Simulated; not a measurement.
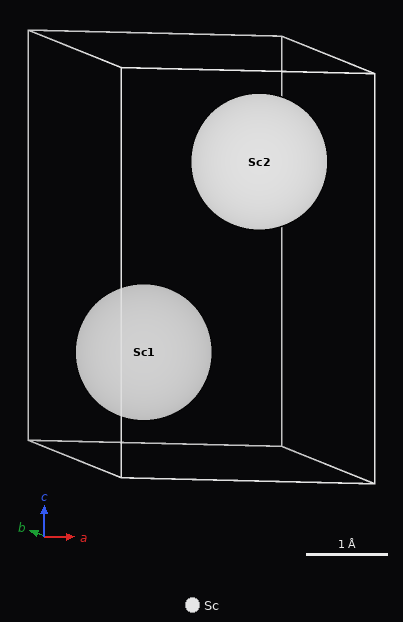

**Figure 1.** The structure as given in the input (spheres-only view of the cell of the calculation, seen slightly off an axis; atoms are numbered from 1 in the order of the input). An atom can appear more than once, as a periodic image.

Run report: Sc, geometry relaxation

- system: Sc (P6₃/mmc, 2 atoms in the cell)
- method: DFT, LDA, PAW with the program's default frozen-core files, scalar-relativistic, no spin polarisation

The structure was built on a prototype by a generator; it need not be a known phase. It belongs to a series of runs on one base structure; here: cell relaxed at zero pressure. Figures and captions count atoms from 1; the log counts them from 0 in places.

**Input file**
```yaml
crystal:
  lattice:
    - [3.1813708719, 0.0, 0.0]
    - [-1.590685436, 2.7551479939, 0.0]
    - [0.0, 0.0, 5.1538208125]
  atoms:
    - { symbol: Sc, position: [0.3333333333, 0.6666666667, 0.25] }
    - { symbol: Sc, position: [0.6666666667, 0.3333333333, 0.75] }
kpoints:
  mp_grid: { grid: [15, 15, 8] }
scf:
  occupations: { method: fermi_dirac, width: 0.05 }
hamiltonian:
  xc: lda
  pseudopotentials: { kind: paw }
output:
  forces: true
  stress: true
relax:
  f_tol: 0.005
  max_steps: 40
  cell: {}
```

Run on 1 thread of Arm Neoverse V1, 112 GiB of memory available, shared host.

Launch command:
```bash
dft run input.yaml --threads 1 --pin off --max-ram 2048MiB --backend cpu --events-out ev --progress --plain --runs-dir out
```

**What the program printed**
```
Engine: dft, aarch64-unknown-linux-gnu
Pseudopotentials: kind: paw
Pseudopotential: Sc, paw, valence charge 11, recommended cutoff 420 eV (normal), Sc.paw
Functional definition: SPW92
  exchange = slater_x
  correlation = pw_c
Crystal: 2 atoms, lattice volume = 45.174 Å³
Basis set: ecut = 420 eV, 881 PW (Γ)
Bands: 15, of which v1, the nominal top of the filled ones, is band 11 counted from 1 (10 counted from 0)
Symmetry: 24 space group operations
Space group: P63/mmc (ITA 194), of the structure as read, at distance tolerance 3.6e-5 Å
k-points: 135 of 1800
Non-local potential: Sc, projectors of the file, l = 0: 3, l = 1: 2, l = 2: 3, l = 3: 1
PAW form: soft (Blöchl's): semilocal exchange-correlation on the pseudo side does not see the compensation charge
PAW frozen core: Sc, regenerated for the run's functional, and the local potential with it (the file was generated under x = pbe(κ = 0.804, μ = 0.2195149727645171), c = pbe(β = 0.06672455060314922))
PAW one-centre angular grid: Sc, 590 points (default); XC on 64 Gauss nodes
Initial density: superposition of atomic densities (neutral atoms: chi_scale 0, normalization atom), corrected by the library's trained network
Initial wavefunctions: pseudopotential atomic-orbital guess
Functional: x = slater, c = lda
SCF iter   1: F=—  HF=-4178.027727 eV  |F-HF|=—  |Δ(HF+E_count)|=         —  Δρ=4.84e-3  dr2=5.35e-3  ethr=1.77e-3  ⟨swp⟩=3.9  Hψ=8717  notcnv=0
preconditioner: auto → none  [metal: Δε(μ)=0.005 eV  Ē_g=2.581 eV  σ=0.050 eV  W_gap=0.02  n_scr=8 (ndim 8)  ℏωp=13.5 eV  f_vac=0.000  D(μ)=4.05/eV (n_scr^D=42)  sad-step TF]
SCF iter   2: F=—  HF=-4178.026976 eV  |F-HF|=—  |Δ(HF+E_count)|=   7.50e-4  Δρ=2.64e-3  dr2=1.59e-3  ethr=2.43e-5  ⟨swp⟩=2.2  Hψ=3556  notcnv=0
SCF iter   3: F=—  HF=-4178.027158 eV  |F-HF|=—  |Δ(HF+E_count)|=   1.82e-4  Δρ=3.41e-4  dr2=2.93e-5  ethr=7.24e-6  ⟨swp⟩=1.9  Hψ=2362  notcnv=0
SCF iter   4: F=—  HF=-4178.027156 eV  |F-HF|=—  |Δ(HF+E_count)|=   1.84e-6  Δρ=2.76e-5  dr2=2.87e-7  ethr=1.33e-7  ⟨swp⟩=2.7  Hψ=3596  notcnv=0
iter 5 did not close the SCF: its close was put off for the readings that it lacked (scf_convergence_deferred on its scf_iter line)
SCF iter   5: F=-4178.027156 eV  HF=-4178.027156 eV  |F-HF|=4.87e-10  |Δ(HF+E_count)|=   6.57e-8  Δρ=4.79e-6  dr2=7.38e-9  ethr=1.30e-9  ⟨swp⟩=2.7  Hψ=3544  notcnv=0
SCF iter   6: F=-4178.027156 eV  HF=-4178.027156 eV  |F-HF|=2.00e-11  |Δ(HF+E_count)|=   2.05e-9  Δρ=5.19e-7  dr2=9.43e-11  ethr=3.35e-11  ⟨swp⟩=1.1  Hψ=6165  notcnv=0
SCF 1 converged in 6 iterations: F = -4178.027156 eV  dr2 = 9.43e-11
  greatest PAW one-centre occupation: 0.998 electrons in one spin orbital (limit 2), on the Sc atom at site 1 (counted from 0), in its partial waves of l = 0
relax step   1: F+E_penalty+E_count = -4178.02715607 eV  Δ(F+E_penalty+E_count) = +0.000e0 eV  max|allowed force component| = 2.220e-16 eV/Å  Δτ_max = 0.0000 Å  P = -0.048 GPa  Ω = 45.174 Å³  (6 SCF iters, dr2 threshold 1.00e-7 eV, accepted)
Crystal: 2 atoms, lattice volume = 45.112 Å³
Initial density: handed on by an earlier stage of this run
Initial wavefunctions: those handed on with the density
iter 1 solved again at ethr=1.82e-6 eV; its pass at ethr=3.10e-3 eV (dr2=4.01e-4 eV) is discarded
SCF iter   1: F=—  HF=-4178.043764 eV  |F-HF|=—  |Δ(HF+E_count)|=         —  Δρ=1.15e-3  dr2=4.27e-4  ethr=1.82e-6  ⟨swp⟩=1.8  Hψ=15454  notcnv=0
preconditioner: auto → none  [metal: Δε(μ)=0.008 eV  Ē_g=2.583 eV  σ=0.050 eV  W_gap=0.04  n_scr=8 (ndim 8)  ℏωp=13.5 eV  f_vac=0.000  D(μ)=3.58/eV (n_scr^D=36)]
SCF iter   2: F=—  HF=-4178.043691 eV  |F-HF|=—  |Δ(HF+E_count)|=   7.30e-5  Δρ=4.78e-4  dr2=5.68e-5  ethr=1.82e-6  ⟨swp⟩=1.4  Hψ=2204  notcnv=0
SCF iter   3: F=—  HF=-4178.043695 eV  |F-HF|=—  |Δ(HF+E_count)|=   3.59e-6  Δρ=7.92e-5  dr2=1.27e-6  ethr=2.58e-7  ⟨swp⟩=1.3  Hψ=2127  notcnv=0
iter 4 did not close the SCF: its close was put off for the readings that it lacked (scf_convergence_deferred on its scf_iter line)
SCF iter   4: F=-4178.043695 eV  HF=-4178.043695 eV  |F-HF|=4.04e-10  |Δ(HF+E_count)|=   4.20e-7  Δρ=1.74e-6  dr2=1.17e-9  ethr=5.78e-9  ⟨swp⟩=1.0  Hψ=2030  notcnv=0
iter 5 did not close the SCF: its close was put off for the readings that it lacked (scf_convergence_deferred on its scf_iter line)
SCF iter   5: F=-4178.043695 eV  HF=-4178.043695 eV  |F-HF|=1.55e-11  |Δ(HF+E_count)|=  9.11e-10  Δρ=3.13e-7  dr2=2.83e-11  ethr=5.31e-12  ⟨swp⟩=2.1  Hψ=2546  notcnv=0
SCF iter   6: F=-4178.043695 eV  HF=-4178.043695 eV  |F-HF|=0.00e0  |Δ(HF+E_count)|=  1.09e-11  Δρ=4.90e-8  dr2=6.23e-13  ethr=1.00e-12  ⟨swp⟩=1.0  Hψ=4591  notcnv=0
SCF 2 converged in 6 iterations: F = -4178.043695 eV  dr2 = 6.23e-13
relax step   2: F+E_penalty+E_count = -4178.04369543 eV  Δ(F+E_penalty+E_count) = -1.654e-2 eV  max|allowed force component| = 6.476e-17 eV/Å  Δτ_max = 0.0000 Å  P = -0.065 GPa  Ω = 45.112 Å³  energy of the carried Pulay correction = +3.739e-6 eV  (6 SCF iters, dr2 threshold 2.00e-7 eV, accepted)
Crystal: 2 atoms, lattice volume = 44.996 Å³
Basis set: ecut = 420 eV, 905 PW (Γ)
iter 1 solved again at ethr=7.40e-8 eV; its pass at ethr=3.10e-3 eV (dr2=1.63e-5 eV) is discarded
SCF iter   1: F=—  HF=-4178.044170 eV  |F-HF|=—  |Δ(HF+E_count)|=         —  Δρ=2.41e-4  dr2=1.70e-5  ethr=7.40e-8  ⟨swp⟩=2.5  Hψ=15060  notcnv=0
preconditioner: auto → none  [metal: Δε(μ)=0.010 eV  Ē_g=2.589 eV  σ=0.050 eV  W_gap=0.05  n_scr=8 (ndim 8)  ℏωp=13.6 eV  f_vac=0.000  D(μ)=3.51/eV (n_scr^D=34)]
SCF iter   2: F=—  HF=-4178.044168 eV  |F-HF|=—  |Δ(HF+E_count)|=   1.44e-6  Δρ=1.06e-4  dr2=2.65e-6  ethr=7.40e-8  ⟨swp⟩=1.0  Hψ=2026  notcnv=0
iter 3 did not close the SCF: its close was put off for the readings that it lacked (scf_convergence_deferred on its scf_iter line)
SCF iter   3: F=-4178.044169 eV  HF=-4178.044169 eV  |F-HF|=2.02e-8  |Δ(HF+E_count)|=   4.49e-7  Δρ=1.46e-5  dr2=4.41e-8  ethr=1.21e-8  ⟨swp⟩=1.0  Hψ=2029  notcnv=0
iter 4 did not close the SCF: its close was put off for the readings that it lacked (scf_convergence_deferred on its scf_iter line)
SCF iter   4: F=-4178.044169 eV  HF=-4178.044169 eV  |F-HF|=6.18e-11  |Δ(HF+E_count)|=   1.93e-8  Δρ=4.96e-7  dr2=1.04e-10  ethr=2.01e-10  ⟨swp⟩=1.0  Hψ=2028  notcnv=0
iter 5 did not close the SCF: its close was put off for the readings that it lacked (scf_convergence_deferred on its scf_iter line)
SCF iter   5: F=-4178.044169 eV  HF=-4178.044169 eV  |F-HF|=8.19e-12  |Δ(HF+E_count)|=  1.00e-11  Δρ=1.72e-7  dr2=9.57e-12  ethr=1.00e-12  ⟨swp⟩=3.0  Hψ=3745  notcnv=0
SCF iter   6: F=-4178.044169 eV  HF=-4178.044169 eV  |F-HF|=0.00e0  |Δ(HF+E_count)|=  3.64e-12  Δρ=3.12e-8  dr2=1.28e-13  ethr=1.00e-12  ⟨swp⟩=1.0  Hψ=4590  notcnv=0
SCF 3 converged in 6 iterations: F = -4178.044169 eV  dr2 = 1.28e-13
relax step   3: F+E_penalty+E_count = -4178.04416877 eV  Δ(F+E_penalty+E_count) = -4.733e-4 eV  max|allowed force component| = 8.095e-17 eV/Å  Δτ_max = 0.0000 Å  P = +0.075 GPa  Ω = 44.996 Å³  energy of the carried Pulay correction = +1.022e-5 eV  (6 SCF iters, dr2 threshold 2.00e-7 eV, accepted)
Crystal: 2 atoms, lattice volume = 45.076 Å³
iter 1 solved again at ethr=5.89e-10 eV; its pass at ethr=3.10e-3 eV (dr2=1.30e-7 eV) is discarded
SCF iter   1: F=—  HF=-4178.044179 eV  |F-HF|=—  |Δ(HF+E_count)|=         —  Δρ=2.88e-5  dr2=2.20e-7  ethr=5.89e-10  ⟨swp⟩=3.0  Hψ=14841  notcnv=0
preconditioner: auto → none  [metal: Δε(μ)=0.010 eV  Ē_g=2.586 eV  σ=0.050 eV  W_gap=0.05  n_scr=8 (ndim 8)  ℏωp=13.5 eV  f_vac=0.000  D(μ)=3.52/eV (n_scr^D=34)]
SCF iter   2: F=—  HF=-4178.044179 eV  |F-HF|=—  |Δ(HF+E_count)|=   1.25e-7  Δρ=1.39e-5  dr2=3.78e-8  ethr=5.89e-10  ⟨swp⟩=2.1  Hψ=2655  notcnv=0
iter 3 did not close the SCF: its close was put off for the readings that it lacked (scf_convergence_deferred on its scf_iter line)
SCF iter   3: F=-4178.044180 eV  HF=-4178.044180 eV  |F-HF|=1.35e-10  |Δ(HF+E_count)|=   5.84e-8  Δρ=1.69e-6  dr2=8.46e-10  ethr=1.72e-10  ⟨swp⟩=1.9  Hψ=2354  notcnv=0
iter 4 did not close the SCF: its close was put off for the readings that it lacked (scf_convergence_deferred on its scf_iter line)
SCF iter   4: F=-4178.044180 eV  HF=-4178.044180 eV  |F-HF|=9.09e-12  |Δ(HF+E_count)|=  3.60e-10  Δρ=2.68e-7  dr2=3.38e-11  ethr=3.85e-12  ⟨swp⟩=2.1  Hψ=3568  notcnv=0
iter 5 did not close the SCF: its close was put off for the readings that it lacked (scf_convergence_deferred on its scf_iter line)
SCF iter   5: F=-4178.044180 eV  HF=-4178.044180 eV  |F-HF|=9.09e-13  |Δ(HF+E_count)|=  9.09e-13  Δρ=3.07e-8  dr2=2.70e-13  ethr=1.00e-12  ⟨swp⟩=1.0  Hψ=2026  notcnv=0
SCF iter   6: F=-4178.044180 eV  HF=-4178.044180 eV  |F-HF|=0.00e0  |Δ(HF+E_count)|=  9.09e-13  Δρ=2.52e-9  dr2=7.97e-16  ethr=1.00e-12  ⟨swp⟩=1.0  Hψ=4591  notcnv=0
SCF 4 converged in 6 iterations: F = -4178.044180 eV  dr2 = 7.97e-16
relax step   4: F+E_penalty+E_count = -4178.04417952 eV  Δ(F+E_penalty+E_count) = -1.075e-5 eV  max|allowed force component| = 1.018e-16 eV/Å  Δτ_max = 0.0000 Å  P = -0.033 GPa  Ω = 45.076 Å³  energy of the carried Pulay correction = +5.780e-6 eV  (6 SCF iters, dr2 threshold 3.41e-8 eV, accepted)
Initial wavefunctions: pseudopotential atomic-orbital guess (no wavefunctions were taken with the density)
iter 1 solved again at ethr=1.09e-9 eV; its pass at ethr=3.10e-3 eV (dr2=2.41e-7 eV) is discarded
SCF iter   1: F=—  HF=-4178.044179 eV  |F-HF|=—  |Δ(HF+E_count)|=         —  Δρ=1.99e-5  dr2=1.55e-8  ethr=1.09e-9  ⟨swp⟩=2.8  Hψ=14232  notcnv=0
SCF iter   2: F=—  HF=-4178.044179 eV  |F-HF|=—  |Δ(HF+E_count)|=   5.60e-8  Δρ=9.87e-6  dr2=3.63e-9  ethr=7.05e-11  ⟨swp⟩=1.0  Hψ=2025  notcnv=0
iter 3 did not close the SCF: its close was put off for the readings that it lacked (scf_convergence_deferred on its scf_iter line)
SCF iter   3: F=-4178.044179 eV  HF=-4178.044179 eV  |F-HF|=9.09e-13  |Δ(HF+E_count)|=   1.92e-8  Δρ=2.65e-7  dr2=1.17e-11  ethr=1.65e-11  ⟨swp⟩=1.6  Hψ=2301  notcnv=0
iter 4 did not close the SCF: its close was put off for the readings that it lacked (scf_convergence_deferred on its scf_iter line)
SCF iter   4: F=-4178.044179 eV  HF=-4178.044179 eV  |F-HF|=1.82e-12  |Δ(HF+E_count)|=  8.19e-12  Δρ=4.17e-8  dr2=3.06e-13  ethr=1.00e-12  ⟨swp⟩=1.0  Hψ=2025  notcnv=0
iter 5 did not close the SCF: its close was put off for the readings that it lacked (scf_convergence_deferred on its scf_iter line)
SCF iter   5: F=-4178.044179 eV  HF=-4178.044179 eV  |F-HF|=0.00e0  |Δ(HF+E_count)|=  1.82e-12  Δρ=9.86e-9  dr2=1.53e-14  ethr=1.00e-12  ⟨swp⟩=1.0  Hψ=2025  notcnv=0
iter 6 did not close the SCF: its close was put off for the readings that it lacked (scf_convergence_deferred on its scf_iter line)
SCF iter   6: F=-4178.044179 eV  HF=-4178.044179 eV  |F-HF|=0.00e0  |Δ(HF+E_count)|=  9.09e-13  Δρ=9.09e-10  dr2=2.26e-16  ethr=1.00e-12  ⟨swp⟩=1.0  Hψ=2025  notcnv=0
SCF iter   7: F=-4178.044179 eV  HF=-4178.044179 eV  |F-HF|=9.09e-13  |Δ(HF+E_count)|=    0.00e0  Δρ=4.27e-11  dr2=7.24e-19  ethr=1.00e-12  ⟨swp⟩=1.2  Hψ=4623  notcnv=0
SCF 5 converged in 7 iterations: F = -4178.044179 eV  dr2 = 7.24e-19
relax step   5: F+E_penalty+E_count = -4178.04417939 eV  Δ(F+E_penalty+E_count) = +1.297e-7 eV  max|allowed force component| = 4.626e-17 eV/Å  Δτ_max = 0.0000 Å  P = -0.033 GPa  Ω = 45.076 Å³  stress off target by 3.71e-2 GPa  SCF on the basis re-selected at this cell (its energy is not comparable with the rows above)  (7 SCF iters)
```

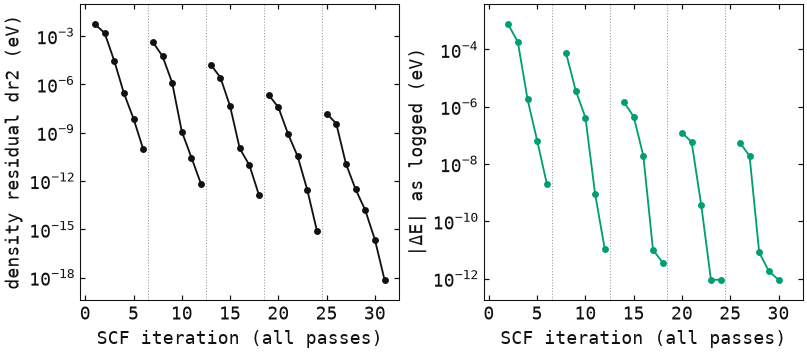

**Figure 2.** Convergence of the self-consistent field: density residual dr2 and size of the energy change against the SCF iteration. The dotted lines part the SCF passes of the relaxation: geometry steps, rejected trials and re-solves on a re-selected basis. The 5 passes take 6 to 7 iterations each, 31 in all.

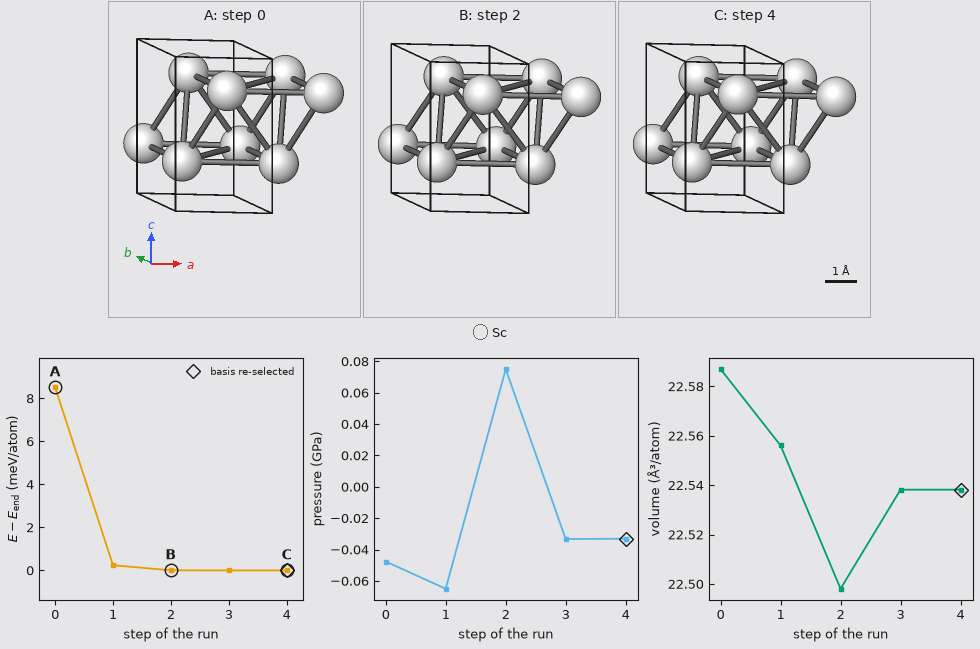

**Figure 3.** Frames of the relaxation (ball-and-stick view of the cell of the calculation, repeated 2 × 2 × 1, seen slightly off an axis) above the curves, on which the letters mark them (the first geometry is step 0 here and step 1 in the log).

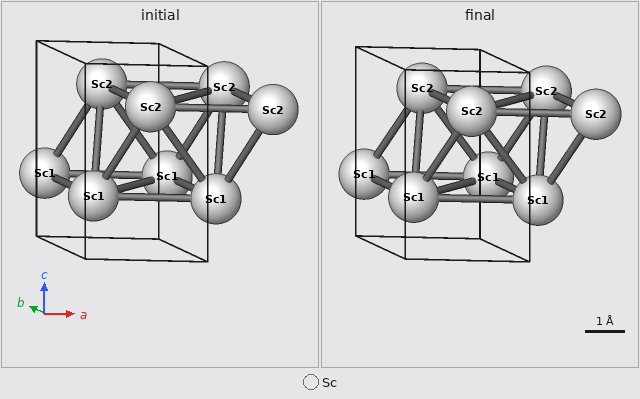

**Figure 4.** Before (left) and after (right) the relaxation, at one scale (ball-and-stick view of the cell of the calculation, repeated 2 × 2 × 1, seen slightly off an axis). No atom moves by more than 0.005 Å relative to the cell. The volume changes by −0.2 %, with a = b 3.181 → 3.230 Å (+1.5 %), c 5.154 → 4.989 Å (−3.2 %). Distances before and after: Sc1–Sc2 3.165 → 3.114 Å, Sc1–Sc1 3.181 → 3.230 Å. The space group stays P6_3/mmc (No. 194). Over 3 geometry steps the energy falls by 8.5 meV per atom. All forces vanish by symmetry, so only the cell relaxes. The pressure goes from −0.05 to −0.03 GPa. A last SCF at the same geometry on a re-selected plane-wave basis shifts the energy by +0.0 meV per atom. (Atoms are counted from 1 in the order of the input.)

```
basis re-selected at this cell: Δ(F+E_penalty+E_count) = +1.297e-7 eV, ΔP = +0.000 GPa vs the last step (what re-selecting the basis moved, of the pressure what is left beyond the Pulay correction that the steps carried, after the strain that the cell walked since its last selection, with what the two solves' SCF thresholds leave and, on support functions, any second-order correction that the steps lacked; it is no measure of the basis error at this ecutwfc). This SCF's stress stands 3.71e-2 GPa from its target on what of the cell is left free (relax.cell.stress_tol is 5.00e-2 GPa) and its largest allowed force component is 4.63e-17 eV/Å (relax.f_tol is 5.00e-3 eV/Å): within both
SCF converged after 7 iterations
Free energy (F): -4178.044179 eV
Harris-Foulkes:  -4178.044179 eV  (|F-HF|=9.09e-13)
Internal energy: -4178.014655 eV  (E = F + TS)
E sigma→0 (E₀):  -4178.029417 eV
Entropy (-TS):   -0.029525 eV (-14.762 meV/atom)
Fermi energy:    10.026871 eV
--- Per-component energies (eV) ---
  E_band       = -312.270555
  E_kinetic    = 522.888469
  E_local      = -1619.750526  (includes V_loc(G=0)·N_el)
  E_nonlocal   = 174.729118
  E_hartree    = 551.032269
  E_xc         = -206.417932
  E_vxc        = -257.338101  (∫ρ·V_xc dr)
  E_paw        = -1820.374357  (= ΣΔE_a)
  E_vpaw       = -234.864071  (= ΣTr[D̂ρ^β])
  E_aug_tail   = 0.000018  (compensation charges beyond the density's cutoff)
  E_ewald      = -1780.731559
  E_core_change = 0.609846  (= ΣΔE_core)
  E_smearing   = -0.029525  (= −TS)
  E_closure    = -0.000000  (closes the sum)
  Σ components = -4178.044179   (vs F -4178.044179, Δ=0.00e0)
--- Forces (eV/Å), atoms counted from 1 ---
  atom   1  Sc     0.00000000     0.00000000    -0.00000000
  atom   2  Sc    -0.00000000    -0.00000000     0.00000000
  max |Σ_I F_I| component: 1.85e-17 eV/Å
--- Stress (GPa, compression-positive) ---
       -0.037053      -0.000000      -0.000000
       -0.000000      -0.037053       0.000000
       -0.000000       0.000000      -0.025034
  P = ⅓ Tr σ = -0.0330 GPa (-0.330 kbar)
--- Relaxed structure (4 steps of the walk, 4 accepted, 1 SCFs on fresh bases) ---
  F+E_penalty+E_count = -4178.04417939 eV   max|allowed force component| = 4.626e-17 eV/Å   (the final SCF, on the basis selected at the relaxed cell)
  cell:  # Å, volume = 45.0764 Å³
    - [3.230114962731543, 2.93097684836031e-11, -7.311629901640462e-34]
    - [-1.6150574813911545, 2.7973616148550864, 9.987872188825702e-34]
    - [-1.1844840440869866e-33, 1.1844840440869866e-33, 4.988642227549791]
  atoms:
    - { symbol: Sc, position: [0.33333333333333337, 0.6666666666666667, 0.24999999999999997] }
    - { symbol: Sc, position: [0.6666666666666667, 0.3333333333333333, 0.7499999999999998] }
```

**Trajectory as extended XYZ (Å, eV, eV/Å), 5 frames, from step=1 to step=5**
```
2
Lattice="3.1814 0.0000 0.0000 -1.5907 2.7551 0.0000 0.0000 0.0000 5.1538" Properties=species:S:1:pos:R:3:forces:R:3 step=1 energy=-4178.02716 pressure_GPa=-0.05
Sc    0.0000    1.8368    1.2885    0.0000   0.0000   0.0000
Sc    1.5907    0.9184    3.8654    0.0000   0.0000   0.0000
2
Lattice="3.2223 0.0000 0.0000 -1.6112 2.7906 0.0000 0.0000 0.0000 5.0167" Properties=species:S:1:pos:R:3:forces:R:3 step=2 energy=-4178.04370 pressure_GPa=-0.06
Sc    0.0000    1.8604    1.2542    0.0000   0.0000   0.0000
Sc    1.6112    0.9302    3.7625    0.0000   0.0000   0.0000
2
Lattice="3.2289 0.0000 0.0000 -1.6145 2.7963 0.0000 0.0000 0.0000 4.9835" Properties=species:S:1:pos:R:3:forces:R:3 step=3 energy=-4178.04417 pressure_GPa=0.08
Sc    0.0000    1.8642    1.2459    0.0000   0.0000   0.0000
Sc    1.6145    0.9321    3.7376    0.0000   0.0000   0.0000
2
Lattice="3.2301 0.0000 0.0000 -1.6151 2.7974 0.0000 0.0000 0.0000 4.9886" Properties=species:S:1:pos:R:3:forces:R:3 step=4 energy=-4178.04418 pressure_GPa=-0.03
Sc    0.0000    1.8649    1.2472    0.0000   0.0000   0.0000
Sc    1.6151    0.9325    3.7415    0.0000   0.0000   0.0000
2
Lattice="3.2301 0.0000 0.0000 -1.6151 2.7974 0.0000 0.0000 0.0000 4.9886" Properties=species:S:1:pos:R:3:forces:R:3 step=5 energy=-4178.04418 pressure_GPa=-0.03
Sc    0.0000    1.8649    1.2472    0.0000   0.0000   0.0000
Sc    1.6151    0.9325    3.7415    0.0000   0.0000   0.0000
```

**Results in brief**

- outcome: converged
- space group (tolerance 0.01 Å): P6₃/mmc (194)
- electrons treated: 22
- free energy: −4178.0442 eV
- Fermi energy: 10.027 eV
- pressure: −0.03 GPa
- final volume: 45.08 Å³
- largest force (length of the vector) at the end: under 0.001 eV/Å
- final cell: a = 3.230 Å, b = 3.230 Å, c = 4.989 Å, α = 90.00°, β = 90.00°, γ = 120.00°
- wall time: 23 s
- peak memory: 0.36 GiB
